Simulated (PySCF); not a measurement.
# Run report: C₂H₆ClGa (charge +1), single-point calculation

- system: C₂H₆ClGa, charge +1, multiplicity 2
- method: SVWN5/6-31G*, UKS (PySCF 2.14.0)

The geometry is that of the parent species in another charge or spin state. The geometry comes from this level: GFN2-xTB.

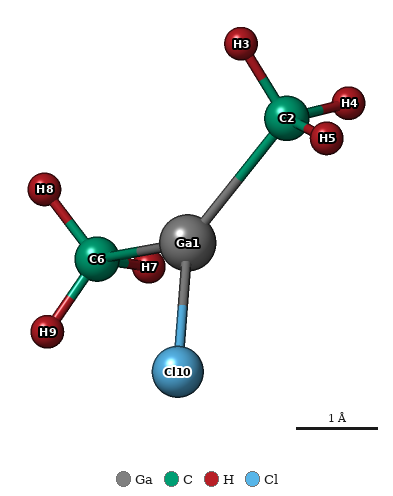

The structure as given in the input (ball-and-stick view, seen at a tilt; atoms are numbered from 1 in the order of the input). Sticks mark near contacts. Bond lengths as drawn: Cl–Ga 2.11 Å, C–Ga 2.05 Å and C–H 1.09 Å.

Key numbers:

- outcome: converged
- total energy: −2459.010682 hartree
- basis functions: 90
- ⟨S²⟩: 0.752
- hardware: 1 thread of Arm Neoverse V1, 24 GiB of memory available, shared host
- wall time: 40 s
- peak memory: 0.17 GiB

Also noted for this run: dipole of an ion depends on the origin.

Input file (calc.py):
```python
from pyscf import gto, dft

system = gto.M(
    atom='input.xyz',
    spin=1,
    basis='6-31g*',
    charge=1,
    verbose=3,
    max_memory=40,
)

mf = dft.UKS(system)
mf.xc = 'svwn'
mf.conv_tol = 1e-08
mf.direct_scf_tol = 1e-10
mf.max_cycle = 60
mf.grids.level = 4
mf.kernel()

e_tot = mf.e_tot
print('E(%s) = %.9f' % ('SVWN5', e_tot))
```

File input.xyz:
```
10

Ga    -0.300830    -0.511420    -0.001430
C      1.737700    -0.684690    -0.001770
H      2.167080    -0.270020     0.913430
H      2.179740    -0.152680    -0.847110
H      2.011930    -1.740390    -0.068280
C     -1.443570     1.185100     0.004990
H     -1.319860     1.742920    -0.926480
H     -1.168460     1.847240     0.828990
H     -2.496610     0.911100     0.109040
Cl    -1.367130    -2.327180    -0.011380
```

Command:
```bash
OMP_NUM_THREADS=1 python calc.py
```

What the program printed:
```
WARN: HOMO -0.318241437369617 >= LUMO -0.318241437369617

converged SCF energy = -2459.01068156228  <S^2> = 0.75200883  2S+1 = 2.0020078
E(SVWN5) = -2459.010681562
```
